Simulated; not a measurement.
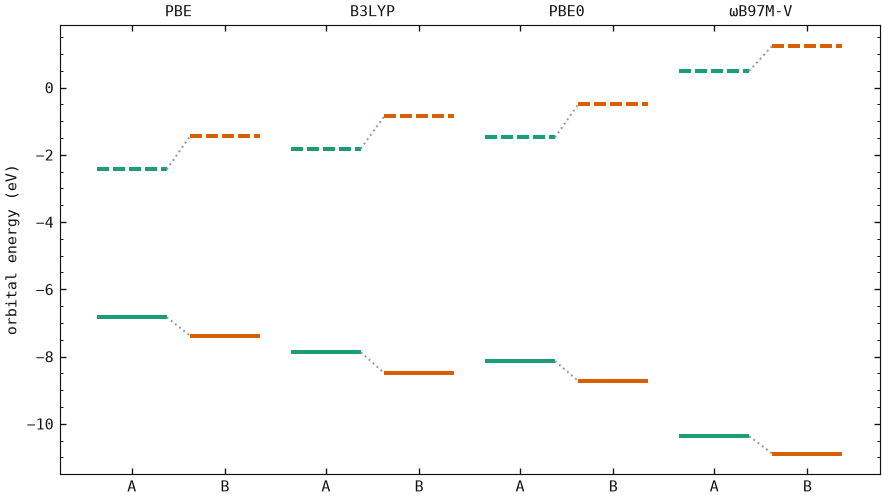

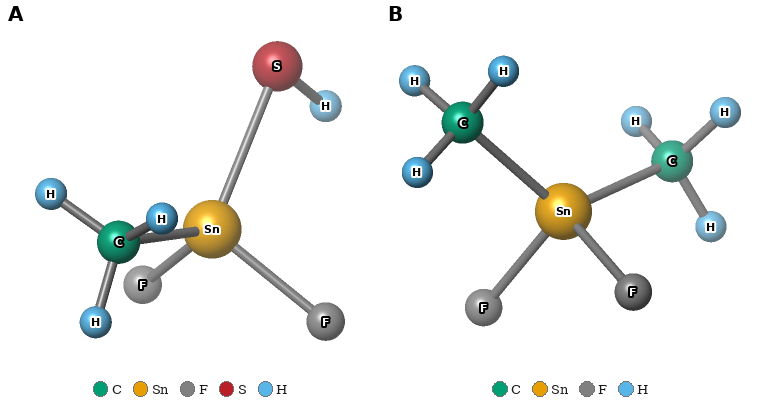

One change: A, CH₄F₂SSn (SMILES [CH3][Sn]([F])([F])[SH]), becomes B, C₂H₆F₂Sn (SMILES [CH3][Sn]([CH3])([F])[F]). SH on Sn is replaced by CH₃. HOMO (solid) and LUMO (dashed) computed in def2-TZVPP at PBE0-D4/def2-TZVP geometries, both minima by their frequencies, gas phase. Empty levels above zero depend strongly on the basis.

What does the change do to HOMO and LUMO?

PBE: the HOMO falls by 0.55 eV, the LUMO rises by 0.99 eV, and the separation goes from 4.40 to 5.93 eV. B3LYP: the HOMO falls by 0.62 eV, the LUMO rises by 0.96 eV, and the separation goes from 6.05 to 7.63 eV. PBE0: the HOMO falls by 0.59 eV, the LUMO rises by 0.99 eV, and the separation goes from 6.65 to 8.23 eV. ωB97M-V: the HOMO falls by 0.52 eV, the LUMO rises by 0.76 eV, and the separation goes from 10.86 to 12.14 eV.

Do the functionals agree on the effect?

They agree on the direction for both levels; the HOMO shift lies between −0.62 and −0.52 eV and the LUMO shift between 0.76 and 0.99 eV, while the separations themselves differ by up to 6.5 eV between functionals.

Caveats: core potentials past krypton; spin-orbit coupling is left out, and with Sn it can shift these values.
